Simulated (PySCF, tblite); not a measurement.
# C4H5N: protonation

Wanted: protonation for C4H5N (`C#CCN=C`).

Programs: tblite 0.8.0 and PySCF 2.14.0, with routines of our own; each step states its level. All values are computed. Atoms count from 0.

## 1. The system as given

10 atoms, charge 0, multiplicity 1; geometry from: start built from the parent or by distance geometry.

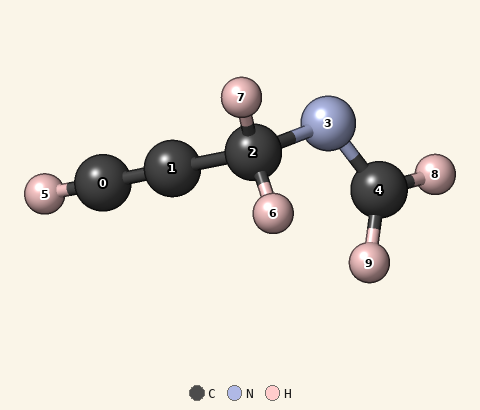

The starting geometry (carbon dark grey, nitrogen light blue, hydrogen pink).

## 2. Optimising the geometry with GFN2-xTB

What the job is given:

```
{"job": {"kind": "relax", "xc": "GFN2-xTB", "basis": "xTB"}, "charge": 0, "multiplicity": 1}
C      2.141300    -0.174800    -0.992000
C      1.156800    -0.422700    -0.333600
C      0.017300    -0.760600     0.519900
N     -1.189900    -0.295800    -0.236700
C     -1.573100     0.879500     0.074000
H      2.958200     0.058700    -1.603700
H      0.078800    -0.285100     1.497100
H     -0.057200    -1.825400     0.680100
H     -2.447300     1.296000    -0.440300
H     -1.067100     1.539500     0.790200
```

Command:

```
$ OMP_NUM_THREADS=1 python redox_run.py task.json out
```

One launch serves the whole session: the jobs run in the order shown.

What it wrote:

```text
step      E/eV     max force
  0    -378.57938    2.102
  1    -378.60809    3.517
  2    -378.65435    1.667
  3    -378.67317    1.242
  4    -378.68782    0.343
  5    -378.69413    0.240
  6    -378.70329    0.311
  7    -378.70645    0.161
  8    -378.70831    0.123
  9    -378.70991    0.187
 10    -378.71158    0.200
 11    -378.71329    0.143
 12    -378.71489    0.101
 13    -378.71613    0.105
 14    -378.71690    0.100
 15    -378.71730    0.052
 16    -378.71749    0.033
 17    -378.71763    0.045
 18    -378.71779    0.059
 19    -378.71800    0.057
 20    -378.71824    0.043
 21    -378.71848    0.049
 22    -378.71872    0.049
 23    -378.71902    0.060
 24    -378.71949    0.070
 25    -378.72027    0.099
 26    -378.72135    0.140
 27    -378.72261    0.169
 28    -378.72415    0.140
 29    -378.72575    0.113
 30    -378.72752    0.106
 31    -378.72910    0.091
 32    -378.73014    0.160
 33    -378.73013    0.248
 34    -378.73155    0.091
 35    -378.73210    0.066
 36    -378.73276    0.066
 37    -378.73305    0.044
 38    -378.73334    0.041
 39    -378.73363    0.045
 40    -378.73403    0.046
 41    -378.73439    0.088
 42    -378.73470    0.052
 43    -378.73501    0.043
 44    -378.73518    0.036
 45    -378.73538    0.034
 46    -378.73554    0.030
 47    -378.73565    0.028
 48    -378.73573    0.035
 49    -378.73586    0.044
 50    -378.73604    0.051
 51    -378.73624    0.045
 52    -378.73635    0.026
 53    -378.73639    0.021
 54    -378.73644    0.015
 55    -378.73648    0.023
 56    -378.73653    0.026
 57    -378.73656    0.024
 58    -378.73659    0.018
 59    -378.73661    0.013
 60    -378.73665    0.014
 61    -378.73667    0.011
 62    -378.73667    0.005
```

Along the way: (not every step is listed)

| step | energy from step 0 (eV) | largest force (eV/Å) |
| --- | --- | --- |
| 0 | 0.0000 | 2.1020 |
| 1 | -0.0287 | 3.5166 |
| 2 | -0.0750 | 1.6673 |
| 3 | -0.0938 | 1.2416 |
| 4 | -0.1084 | 0.3432 |
| 5 | -0.1147 | 0.2402 |
| 6 | -0.1239 | 0.3114 |
| 7 | -0.1271 | 0.1605 |
| 8 | -0.1289 | 0.1228 |
| 12 | -0.1355 | 0.1014 |
| 16 | -0.1381 | 0.0329 |
| 20 | -0.1389 | 0.0426 |
| 24 | -0.1401 | 0.0697 |
| 28 | -0.1448 | 0.1404 |
| 32 | -0.1508 | 0.1603 |
| 36 | -0.1534 | 0.0664 |
| 40 | -0.1547 | 0.0463 |
| 44 | -0.1558 | 0.0357 |
| 48 | -0.1563 | 0.0352 |
| 52 | -0.1570 | 0.0263 |
| 56 | -0.1572 | 0.0261 |
| 57 | -0.1572 | 0.0244 |
| 58 | -0.1572 | 0.0184 |
| 59 | -0.1572 | 0.0127 |
| 60 | -0.1573 | 0.0137 |
| 61 | -0.1573 | 0.0108 |
| 62 | -0.1573 | 0.0055 |

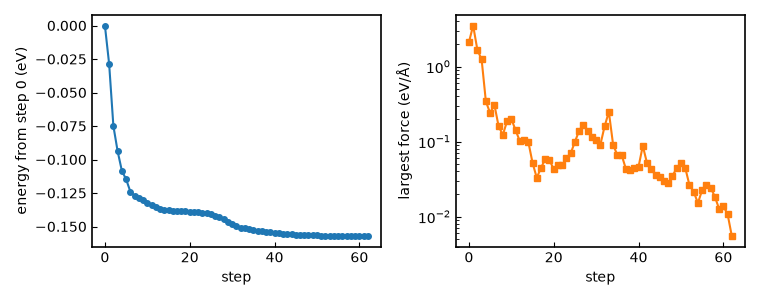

Energy and force, step by step.

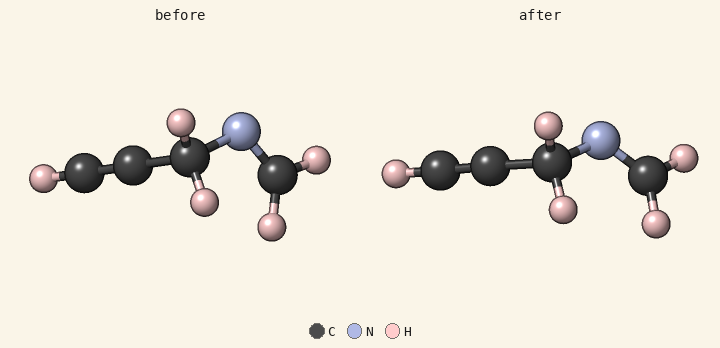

Before and after, at one scale.

Close pairs (by a distance rule), those that changed most:

```
 bond  before (Å)  after (Å)  change (Å)
C2–N3       1.499      1.439      -0.060
N3–C4       1.275      1.248      -0.026
C2–H7       1.079      1.097      +0.017
C2–H6       1.088      1.105      +0.017
C4–H8       1.096      1.080      -0.016
C0–C1       1.210      1.196      -0.014
C1–C2       1.463      1.453      -0.010
C0–H5       1.047      1.049      +0.002
```

The final coordinates are the input of the step that follows.

## 3. Harmonic vibrations with GFN2-xTB

What the job is given:

```
{"job": {"kind": "ir", "xc": "GFN2-xTB", "basis": "xTB"}, "charge": 0, "multiplicity": 1}
C      2.257718    -0.314496    -1.028762
C      1.273349    -0.472493    -0.367878
C      0.067106    -0.611782     0.429907
N     -1.059134    -0.094811    -0.301274
C     -1.708289     0.871734     0.149366
H      3.128304    -0.200655    -1.602443
H      0.215968    -0.109066     1.403158
H     -0.117558    -1.679460     0.598505
H     -2.545590     1.240556    -0.424522
H     -1.494107     1.379781     1.098887
```

What it wrote:

```text
mode    cm-1     km/mol
  1      74.9      6.31
  2     186.7      5.58
  3     289.2      0.45
  4     420.3      6.10
  5     450.6      1.27
  6     638.6     22.99
  7     655.0     17.22
  8     704.9      4.30
  9     961.4      7.16
 10     973.3      0.68
 11     988.9      8.50
 12    1034.7     13.43
 13    1132.3      7.98
 14    1199.2     16.78
 15    1292.4      5.13
 16    1416.8      4.79
 17    1423.8      2.33
 18    1762.0     27.65
 19    2293.6     10.09
 20    2798.8     62.10
 21    2849.5    135.45
 22    2919.6     19.36
 23    3076.6     30.17
 24    3398.7      5.63
ZPE 197.036  H(298)-E 214.712  G(298)-E 122.255 kJ/mol  S 310.10 J/(mol K)
```

Which atoms move in the most intense modes:

| cm⁻¹ | km/mol | atoms |
| --- | --- | --- |
| 639 | 23.0 | H5 84 %, C0 12 % |
| 655 | 17.2 | H5 71 %, C0 11 % |
| 1199 | 16.8 | H7 35 %, N3 17 %, H6 13 %, H8 10 % |
| 1762 | 27.6 | C4 50 %, N3 47 % |
| 2799 | 62.1 | H6 93 % |
| 2850 | 135.4 | H9 93 % |
| 2920 | 19.4 | H7 93 % |
| 3077 | 30.2 | H8 93 % |

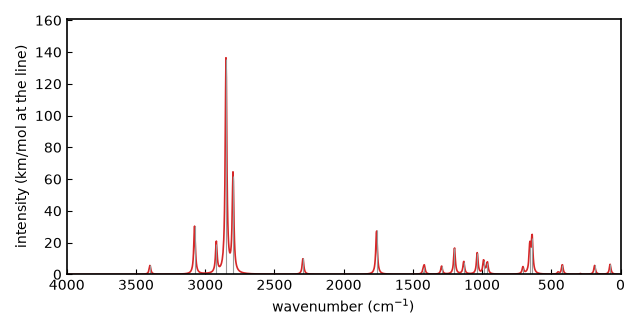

The infrared spectrum from these modes, unscaled. Lines are broadened to a width of 14 cm⁻¹ (Lorentzian).

## 4. Optimising the geometry at PBE-D3(BJ)/def2-SVP

The job, as its differences from that of step 3:

```diff
@@ -1,2 +1,2 @@
-{"job": {"kind": "ir", "xc": "GFN2-xTB", "basis": "xTB"}, "charge": 0, "multiplicity": 1}
+{"job": {"xc": "PBE", "basis": "def2-SVP", "d3": "d3bj", "grid": 1, "kind": "geom"}, "charge": 0, "multiplicity": 1}
 C      2.257718    -0.314496    -1.028762
```

What it wrote:

```text
step   0  E = -209.65044524  max force = 0.033650
step   1  E = -209.65533590  max force = 0.005055
step   2  E = -209.65541998  max force = 0.000351
step   3  E = -209.65543777  max force = 0.000755
step   4  E = -209.65544542  max force = 0.000429
optimisation converged
```

Run time: 43 s. Hardware: 1 thread of Intel Xeon at 2.70GHz, shared host.

Step by step:

```csv
step,energy from step 0 (eV),largest force component (eV/Å)
0,0.0000,1.7304
1,-0.1331,0.2599
2,-0.1354,0.0180
3,-0.1359,0.0388
4,-0.1361,0.0221
```

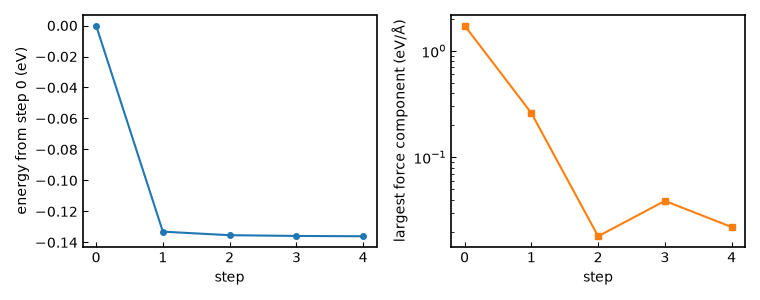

Energy and largest force along the relaxation.

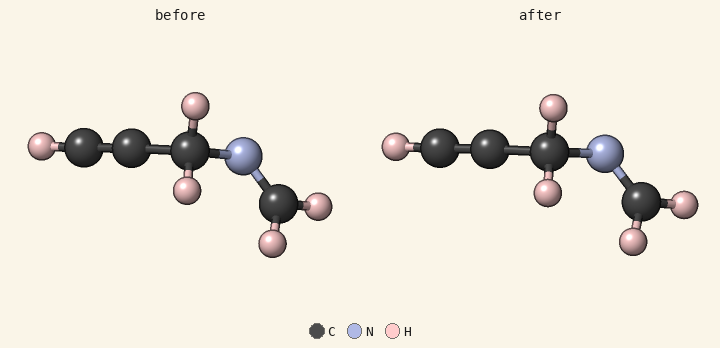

Before and after, at one scale.

Distances of close pairs at the start and the end, largest changes first:

```csv
bond,before (Å),after (Å),change (Å)
C0–H5,1.049,1.081,+0.032
C4–H8,1.080,1.108,+0.028
C0–C1,1.196,1.222,+0.026
N3–C4,1.248,1.274,+0.025
C2–N3,1.439,1.463,+0.024
C4–H9,1.098,1.120,+0.022
C2–H7,1.097,1.114,+0.017
C2–H6,1.105,1.122,+0.016
```

The final coordinates are the input of the step that follows.

```csv
at the end point,value
point group (found at 0.08 Å tolerance),C1
"rotational constants (GHz, main isotopes)","20.149, 2.719, 2.586"
dipole moment (D),1.52
```

## 5. Harmonic vibrations (C4H5N): PBE-D3(BJ)/def2-SVP

What the job is given:

```
{"job": {"xc": "PBE", "basis": "def2-SVP", "d3": "d3bj", "grid": 2, "kind": "hessian"}, "charge": 0, "multiplicity": 1}
C      2.339280    -0.312297    -1.023768
C      1.304894    -0.442667    -0.386832
C      0.074454    -0.575988     0.395443
N     -1.099999    -0.124813    -0.350751
C     -1.774548     0.828039     0.158453
H      3.250930    -0.203045    -1.593804
H      0.199951    -0.042195     1.373779
H     -0.077000    -1.652906     0.636602
H     -2.675991     1.195780    -0.370466
H     -1.513293     1.329789     1.124897
```

What it wrote:

```text
coarse grid: 8512 points
cycle   1  E = -209.5635395817  dE =  3.697e-01  |g| = 4.195e-01  |ddm| = 3.509e+00
cycle   2  E = -209.5014609526  dE =  6.208e-02  |g| = 6.402e-01  |ddm| = 1.379e+00
cycle   3  E = -209.5971299369  dE = -9.567e-02  |g| = 2.709e-01  |ddm| = 9.329e-01
cycle   4  E = -209.6141551868  dE = -1.703e-02  |g| = 3.829e-02  |ddm| = 2.282e-01
cycle   5  E = -209.6142308824  dE = -7.570e-05  |g| = 3.430e-02  |ddm| = 5.546e-02
cycle   6  E = -209.6145272121  dE = -2.963e-04  |g| = 8.573e-03  |ddm| = 3.245e-02
cycle   7  E = -209.6145447254  dE = -1.751e-05  |g| = 2.091e-03  |ddm| = 9.152e-03
cycle   8  E = -209.6145458296  dE = -1.104e-06  |g| = 3.553e-04  |ddm| = 2.428e-03
final grid: 82688 points
cycle   9  E = -209.6554485083  dE = -1.710e-05  |g| = 8.899e-03  |ddm| = 2.626e-02
cycle  10  E = -209.6554083952  dE =  4.011e-05  |g| = 1.534e-02  |ddm| = 2.701e-02
cycle  11  E = -209.6554608783  dE = -5.248e-05  |g| = 6.471e-03  |ddm| = 1.898e-02
cycle  12  E = -209.6554710611  dE = -1.018e-05  |g| = 7.949e-04  |ddm| = 5.084e-03
cycle  13  E = -209.6554711986  dE = -1.375e-07  |g| = 3.401e-04  |ddm| = 8.622e-04
cycle  14  E = -209.6554712271  dE = -2.853e-08  |g| = 6.409e-05  |ddm| = 3.097e-04
cycle  15  E = -209.6554712282  dE = -1.074e-09  |g| = 1.006e-05  |ddm| = 7.241e-05
cycle  16  E = -209.6554712282  dE = -2.592e-11  |g| = 2.651e-06  |ddm| = 1.599e-05
converged SCF energy = -209.6554712282

mode    cm-1
  1      87.1
  2     206.8
  3     325.5
  4     434.8
  5     495.0
  6     634.1
  7     670.7
  8     700.3
  9     931.2
 10     959.7
 11     995.5
 12    1017.0
 13    1152.6
 14    1193.7
 15    1299.4
 16    1383.8
 17    1423.6
 18    1706.2
 19    2172.8
 20    2865.4
 21    2900.0
 22    2973.1
 23    3069.1
 24    3410.2
ZPE 197.429  H(298)-E 214.728  G(298)-E 122.988 kJ/mol  S 307.70 J/(mol K)
```

Run time: 2.7 min. Hardware: 1 thread of Intel Xeon at 2.70GHz, shared host; peak memory 1.4 GiB.

Zero-point energy 197.43 kJ/mol (xTB gave 197.04).

## 6. Single point (C₄H₅N): PBE0-D3(BJ)/def2-TZVP

Geometry: PBE-D3(BJ)/def2-SVP.

The job, as its differences from that of step 5:

```diff
@@ -1,2 +1,2 @@
-{"job": {"xc": "PBE", "basis": "def2-SVP", "d3": "d3bj", "grid": 2, "kind": "hessian"}, "charge": 0, "multiplicity": 1}
+{"job": {"kind": "sp", "xc": "PBE0", "basis": "def2-TZVP", "d3": "d3bj", "grid": 2}, "charge": 0, "multiplicity": 1}
 C      2.339280    -0.312297    -1.023768
```

What it wrote:

```text
coarse grid: 8512 points
cycle   1  E = -209.8730471403  dE =  4.760e-01  |g| = 3.725e-01  |ddm| = 2.696e+00
cycle   2  E = -209.8579099364  dE =  1.514e-02  |g| = 4.584e-01  |ddm| = 9.357e-01
cycle   3  E = -209.9054275986  dE = -4.752e-02  |g| = 1.338e-01  |ddm| = 5.494e-01
cycle   4  E = -209.9088871872  dE = -3.460e-03  |g| = 3.747e-02  |ddm| = 1.082e-01
cycle   5  E = -209.9091621014  dE = -2.749e-04  |g| = 1.432e-02  |ddm| = 3.842e-02
cycle   6  E = -209.9092064035  dE = -4.430e-05  |g| = 6.001e-03  |ddm| = 1.140e-02
cycle   7  E = -209.9092148143  dE = -8.411e-06  |g| = 1.092e-03  |ddm| = 4.654e-03
final grid: 82688 points
cycle   8  E = -209.8985165712  dE = -3.477e-05  |g| = 5.033e-03  |ddm| = 9.891e-02
cycle   9  E = -209.8985115987  dE =  4.972e-06  |g| = 6.656e-03  |ddm| = 1.402e-02
cycle  10  E = -209.8985213189  dE = -9.720e-06  |g| = 2.502e-03  |ddm| = 7.511e-03
cycle  11  E = -209.8985228102  dE = -1.491e-06  |g| = 2.350e-04  |ddm| = 1.450e-03
cycle  12  E = -209.8985228176  dE = -7.371e-09  |g| = 1.712e-04  |ddm| = 3.151e-04
cycle  13  E = -209.8985228239  dE = -6.328e-09  |g| = 2.612e-05  |ddm| = 1.241e-04
converged SCF energy = -209.8985228239
```

Run time: 18 s. Hardware: 1 thread of Intel Xeon at 2.70GHz, shared host; peak memory 0.6 GiB.

## 7. Optimising the geometry with GFN2-xTB

This step treats C₄H₆N+, `C#CC[NH+]=C`.

What the job is given:

```
{"job": {"kind": "relax", "xc": "GFN2-xTB", "basis": "xTB"}, "charge": 1, "multiplicity": 1}
C      2.355500    -0.318400    -1.029000
C      1.294200    -0.434000    -0.409800
C      0.091900    -0.583600     0.398600
N     -1.102500    -0.110200    -0.371400
C     -1.777800     0.824200     0.169800
H      3.239900    -0.204800    -1.602600
H      0.200400    -0.036400     1.362800
H     -0.065600    -1.643900     0.641600
H     -2.667000     1.188900    -0.371700
H     -1.522700     1.327100     1.130200
H     -0.527100     0.279900    -1.118100
```

What it wrote:

```text
step      E/eV     max force
  0    -379.29761    3.648
  1    -379.35910    8.767
  2    -379.81846    3.075
  3    -380.13597    2.190
  4    -380.43454    2.947
  5    -380.64006    1.623
  6    -380.76196    1.043
  7    -380.83830    1.183
  8    -380.90333    1.271
  9    -380.93467    0.406
 10    -380.95291    0.361
 11    -380.96309    0.302
 12    -380.97327    0.199
 13    -380.97754    0.169
 14    -380.98044    0.160
 15    -380.98265    0.160
 16    -380.98523    0.141
 17    -380.98768    0.145
 18    -380.98952    0.110
 19    -380.99048    0.100
 20    -380.99099    0.067
 21    -380.99140    0.061
 22    -380.99174    0.051
 23    -380.99196    0.042
 24    -380.99211    0.040
 25    -380.99223    0.034
 26    -380.99232    0.023
 27    -380.99240    0.026
 28    -380.99250    0.035
 29    -380.99268    0.046
 30    -380.99294    0.059
 31    -380.99323    0.053
 32    -380.99346    0.041
 33    -380.99364    0.054
 34    -380.99383    0.055
 35    -380.99401    0.039
 36    -380.99412    0.023
 37    -380.99417    0.018
 38    -380.99420    0.016
 39    -380.99423    0.018
 40    -380.99425    0.013
 41    -380.99426    0.010
```

The steps of the relaxation: (not every step is listed)

```csv
step,energy from step 0 (eV),largest force (eV/Å)
0,0.0000,3.6479
1,-0.0615,8.7668
2,-0.5208,3.0755
3,-0.8384,2.1904
4,-1.1369,2.9475
5,-1.3424,1.6227
6,-1.4643,1.0432
7,-1.5407,1.1827
8,-1.6057,1.2706
10,-1.6553,0.3612
12,-1.6757,0.1992
14,-1.6828,0.1603
16,-1.6876,0.1411
18,-1.6919,0.1105
20,-1.6934,0.0672
22,-1.6941,0.0514
24,-1.6945,0.0404
26,-1.6947,0.0233
28,-1.6949,0.0351
30,-1.6953,0.0592
32,-1.6959,0.0407
34,-1.6962,0.0546
36,-1.6965,0.0230
37,-1.6966,0.0180
38,-1.6966,0.0159
39,-1.6966,0.0185
40,-1.6966,0.0127
41,-1.6966,0.0096
```

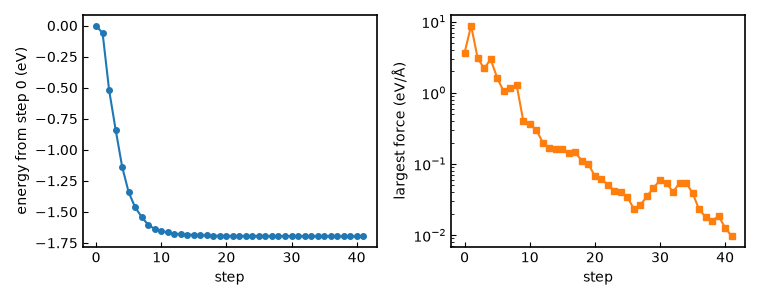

Energy and largest force along the relaxation.

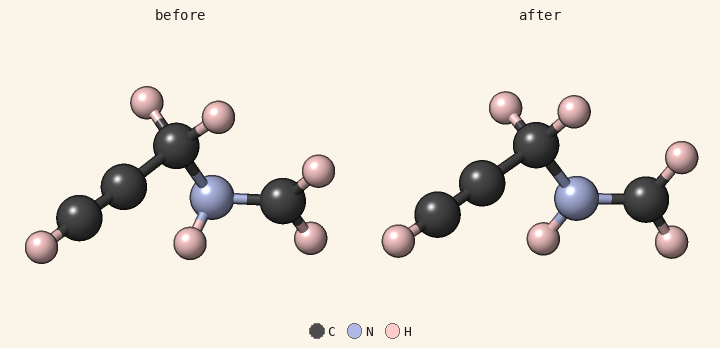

Before and after, at one scale.

Close pairs (by a distance rule), those that changed most:

```
  bond  before (Å)  after (Å)  change (Å)
 C2–N3       1.498      1.444      -0.054
 C0–C1       1.234      1.196      -0.038
 C4–H9       1.114      1.085      -0.029
 C4–H8       1.103      1.083      -0.020
 C2–H6       1.114      1.094      -0.020
 N3–C4       1.274      1.264      -0.010
 C0–H5       1.060      1.051      -0.009
N3–H10       1.020      1.025      +0.005
```

The final coordinates are the input of the step that follows.

(Continued in part 2 of 4.)
